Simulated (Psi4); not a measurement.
# B2PLYP/def2-SVP (core potential, density fitting for correlation) run of CdHSCl (SMILES [SH][Cd][Cl])

What is the energy change on altering one bond length of CdHSCl at B2PLYP/def2-SVP (core potential, density fitting for correlation)? 

The results are computed with Psi4 1.11.

## Step 1: Starting point

CdHSCl: 4 atoms, total charge 0, spin state singlet. As SMILES, `[SH][Cd][Cl]`. The shape is that of a PBE0-D4/def2-TZVP optimisation.

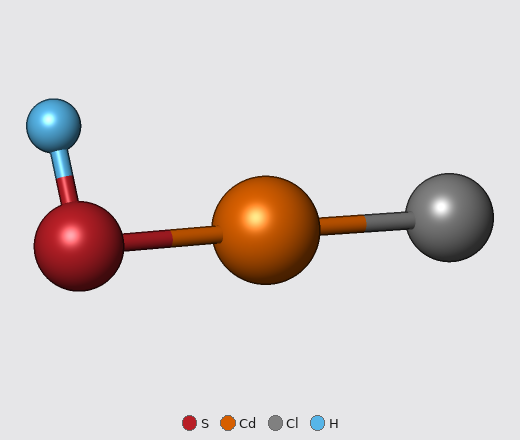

Viewed from a chosen angle; sulfur red, cadmium orange, chlorine grey, hydrogen blue.

## Step 2: The energy at B2PLYP/def2-SVP (core potential, density fitting for correlation)

Contents of cdclhs.py:

```python
import psi4

psi4.set_memory('1600 MB')
psi4.set_num_threads(1)
psi4.set_output_file('run.log', False)

mol = psi4.geometry("""
0 1
S     -3.11578043     0.40156680    -0.90442292
Cd     0.79425189    -0.86700635     0.64118407
Cl     4.59940441    -2.16203566     2.18074395
H     -2.17299607     2.51352472    -1.95586654
units bohr
symmetry c1
""")

options = {'reference': 'rks', 'puream': True, 'e_convergence': 1e-09, 'd_convergence': 1e-08, 'scf_type': 'pk', 'dft_radial_points': 99, 'dft_spherical_points': 590, 'num_frozen_docc': 10}
psi4.set_options(options)

result = psi4.energy("b2plyp/def2-SVP", molecule=mol)
print(f'b2plyp/def2-SVP energy: {result:.10f} Eh')
```

The run is started by

```
$ python cdclhs.py
```

run.log, shortened:

```text
[...]
    !!!  WARNING: ECP capability is in beta. Please check occupations closely.  !!!
[...]
  Running in c1 symmetry.
[...]
  Nuclear repulsion =  195.131405629127727
[...]
  Multiplicity = 1
[...]
  Nalpha       = 27
  Nbeta        = 27
[...]
    Number of basis functions: 72
[...]
   @RKS iter   1: -1025.74036219906975   -8.72165e-01   5.34960e-03 DIIS/ADIIS
[...]
   @RKS iter  11: -1025.84988277230241   -7.95808e-12   6.22960e-09 DIIS
[...]
    Orbital Energies [Eh]
    ---------------------
    Doubly Occupied:
       1A   -102.847434     2A    -90.129902     3A     -9.879408
       4A     -8.358310     5A     -7.524051     6A     -7.519971
       7A     -7.519860     8A     -6.209674     9A     -6.207830
      10A     -6.203605    11A     -4.495259    12A     -2.941559
      13A     -2.940255    14A     -2.939803    15A     -0.893285
      16A     -0.817751    17A     -0.670843    18A     -0.668624
      19A     -0.665616    20A     -0.665479    21A     -0.661589
      22A     -0.457474    23A     -0.407301    24A     -0.358224
      25A     -0.357566    26A     -0.353153    27A     -0.307612
[...]
  @RKS Final Energy: -1025.84988277230241
   => Energetics <=
    Nuclear Repulsion Energy =            195.1314056291277268
    One-Electron Energy =               -1872.2332464899895967
    Two-Electron Energy =                 684.6126582758994346
    DFT Exchange-Correlation Energy =     -33.3607001873399440
    Empirical Dispersion Energy =           0.0000000000000000
    VV10 Nonlocal Energy =                  0.0000000000000000
    Total Energy =                      -1025.8498827723024078
[...]
 Multipole Moments:
 ------------------------------------------------------------------------------------
     Multipole            Electronic (a.u.)      Nuclear  (a.u.)        Total (a.u.)
 ------------------------------------------------------------------------------------
 L = 1.  Multiply by 2.5417464519 to convert [e a0] to [Debye]
 Dipole X            :          2.1044881           -2.3425691           -0.2380810
 Dipole Y            :         -1.6485341            2.0541090            0.4055749
 Dipole Z            :          1.4022191           -1.6896395           -0.2874205
 Magnitude           :                                                    0.5511661
[...]
```

On the terminal:

```text
b2plyp/def2-SVP energy: -1026.0523528129 Eh
```

It took 8.4 s on 1 thread of AMD EPYC 7R43 (Zen 3), shared host; peak memory 0.59 GiB.

## Step 3: The distorted shape

Contents of cdclhs.xyz:

```xyz
4
CdClHS
S     -1.723634     0.044863    -0.395141
Cd     0.345466    -0.626437     0.422759
Cl     2.359066    -1.311737     1.237459
H     -1.149900     1.330100    -1.035000
```

Contents of calc.py:

```python
import psi4

psi4.set_memory(1600000000)
psi4.set_num_threads(1)
psi4.core.set_output_file('output.dat', False)

with open('cdclhs.xyz') as f:
    atoms = ''.join(f.readlines()[2:])
m = psi4.geometry('0 1\n' + atoms + 'symmetry c1\nno_reorient\nno_com')

psi4.set_options({
    'basis': 'def2-SVP',
    'puream': True,
    'e_convergence': 1e-09,
    'd_convergence': 1e-08,
    'scf_type': 'pk',
    'dft_radial_points': 99,
    'dft_spherical_points': 590,
    'num_frozen_docc': 10,
})

e_tot = psi4.energy('b2plyp')
print(f'total energy {e_tot:.8f} hartree = {e_tot * 27.211386:.5f} eV')
for k, v in sorted(psi4.core.scalar_variables().items()):
    print(f'{k:45s} {v:18.10f}')
```

The run is started by

```
$ python calc.py
```

output.dat, shortened:

```text
[...]
    !!!  WARNING: ECP capability is in beta. Please check occupations closely.  !!!
[...]
  Running in c1 symmetry.
[...]
  Nuclear repulsion =  194.131145198745486
[...]
  Multiplicity = 1
[...]
  Nalpha       = 27
  Nbeta        = 27
[...]
    Number of basis functions: 72
[...]
   @RKS iter   1: -1025.71843230682680   -9.64736e-01   5.50085e-03 ADIIS/DIIS
[...]
   @RKS iter  11: -1025.83537883104782   -9.32232e-12   6.40120e-09 DIIS
[...]
    Orbital Energies [Eh]
    ---------------------
    Doubly Occupied:
       1A   -102.847378     2A    -90.141273     3A     -9.879349
       4A     -8.366831     5A     -7.523995     6A     -7.519910
       7A     -7.519801     8A     -6.218424     9A     -6.216245
      10A     -6.211888    11A     -4.495177    12A     -2.941458
      13A     -2.940172    14A     -2.939749    15A     -0.893093
      16A     -0.798863    17A     -0.670262    18A     -0.668554
      19A     -0.665460    20A     -0.665369    21A     -0.658645
      22A     -0.435517    23A     -0.407217    24A     -0.358161
      25A     -0.357350    26A     -0.353386    27A     -0.307591
[...]
  @RKS Final Energy: -1025.83537883104782
   => Energetics <=
    Nuclear Repulsion Energy =            194.1311451987454859
    One-Electron Energy =               -1870.2222526140765240
    Two-Electron Energy =                 683.5905976887343058
    DFT Exchange-Correlation Energy =     -33.3348691044511440
    Empirical Dispersion Energy =           0.0000000000000000
    VV10 Nonlocal Energy =                  0.0000000000000000
    Total Energy =                      -1025.8353788310478194
[...]
 Multipole Moments:
 ------------------------------------------------------------------------------------
     Multipole            Electronic (a.u.)      Nuclear  (a.u.)        Total (a.u.)
 ------------------------------------------------------------------------------------
 L = 1.  Multiply by 2.5417464519 to convert [e a0] to [Debye]
 Dipole X            :        -34.8001387           34.5543943           -0.2457443
 Dipole Y            :         62.3277499          -61.9459046            0.3818453
 Dipole Z            :        -42.1035803           41.8285719           -0.2750084
 Magnitude           :                                                    0.5308726
[...]
```

On the terminal:

```text
total energy -1026.03878118 hartree = -27919.93733 eV
B2PLYP DOUBLE-HYBRID CORRECTION ENERGY             -0.2034023516
B2PLYP TOTAL ENERGY                             -1026.0387811827
CURRENT ENERGY                                  -1026.0387811827
CURRENT REFERENCE ENERGY                        -1025.8353788310
DD SOLVATION ENERGY                                 0.0000000000
DFT FUNCTIONAL TOTAL ENERGY                     -1025.8353788310
DFT TOTAL ENERGY                                -1026.0387811827
DFT VV10 ENERGY                                     0.0000000000
DFT XC ENERGY                                     -33.3348691045
DOUBLE-HYBRID CORRECTION ENERGY                    -0.2034023516
GRID ELECTRONS ALPHA                               26.9999998885
GRID ELECTRONS BETA                                26.9999998885
GRID ELECTRONS TOTAL                               53.9999997769
NUCLEAR REPULSION ENERGY                          194.1311451987
ONE-ELECTRON ENERGY                             -1870.2222526141
PCM POLARIZATION ENERGY                             0.0000000000
PE ENERGY                                           0.0000000000
SCF ITERATION ENERGY                            -1025.8353788310
SCF ITERATIONS                                     11.0000000000
SCF TOTAL ENERGY                                -1025.8353788310
TWO-ELECTRON ENERGY                               683.5905976887
XC GRID RADIAL POINTS                              99.0000000000
XC GRID SPHERICAL POINTS                          590.0000000000
XC GRID TOTAL POINTS                           220851.0000000000
```

Wall time 8.4 s (1 thread of AMD EPYC 7R43 (Zen 3), shared host); peak memory 0.58 GiB.

## Step 4: Outcome

Level: B2PLYP/def2-SVP (core potential, density fitting for correlation), 10 core orbitals frozen.

```
                                                         quantity           value
                                        first shape: total energy  -1026.05235 Eh
                   first shape: HOMO energy (SCF part's orbitals)        -8.37 eV
                   first shape: LUMO energy (SCF part's orbitals)        -0.51 eV
                 first shape: HOMO–LUMO gap (SCF part's orbitals)         7.86 eV
                                    distorted shape: total energy  -1026.03878 Eh
               distorted shape: HOMO energy (SCF part's orbitals)        -8.37 eV
               distorted shape: LUMO energy (SCF part's orbitals)        -0.53 eV
             distorted shape: HOMO–LUMO gap (SCF part's orbitals)         7.84 eV
energy change with the S1–H4 bond stretched from 1.344 to 1.546 Å        0.369 eV
```

**Reading.** With the S1–H4 bond stretched from 1.344 to 1.546 Å the energy rises by 0.37 eV (35.6 kJ/mol). The first shape isn't relaxed at this level, so the change isn't measured from a minimum.
